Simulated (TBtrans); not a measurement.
# Transmission: carbon nanotube (3, 3); a Ca atom over a ring

The transmission of a carbon nanotube (3, 3); a Ca atom over a ring, at zero bias (PBE in SIESTA and TBtrans, DZP basis). The grey steps count the channels that the perfect lead has open at each energy, the most that could pass. The atoms stand where they were built, without relaxation.

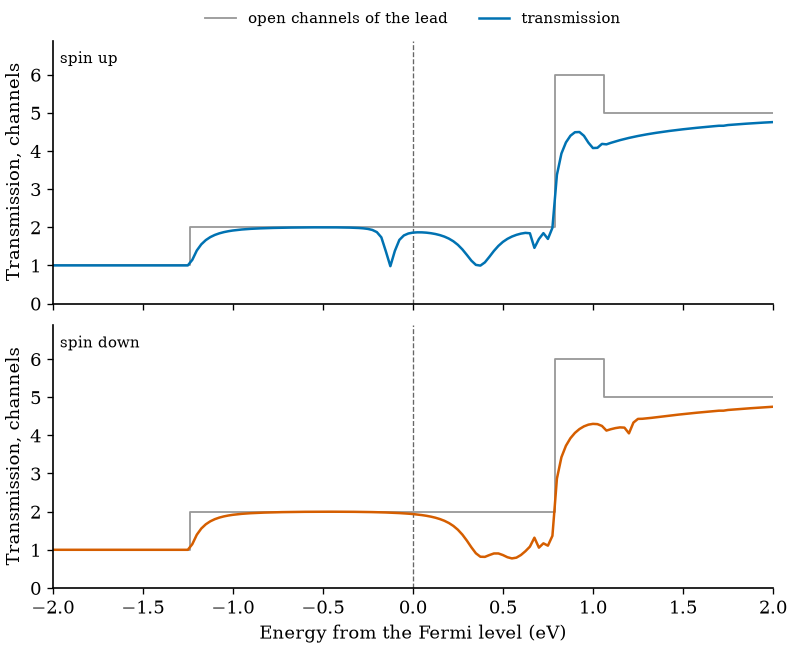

At the Fermi level 1.86 of two spin-up and 1.94 of two spin-down channels get through, together 1.90 G₀ (G₀ = 2e²/h, both spins of one channel). From −1.0 to −0.2 eV for spin up over 95 % of what the lead offers passes. Within this window for spin down the smallest share passes near 0.6 eV: 0.77 of two channels. From −1.0 to 0.1 eV for spin down over 95 % of what the lead offers passes.

Unless a measurement is named, the values are calculated.

Cost of the run (TBtrans, transmission, PBE, spin-polarised, CaC120, 121 atoms, k-mesh 1×1×2, basis DZP, transverse mesh 1×1): 7.5 min of wall time on 8 MPI ranks of Arm Neoverse V2, shared host. The earlier runs whose files it reads are not counted.
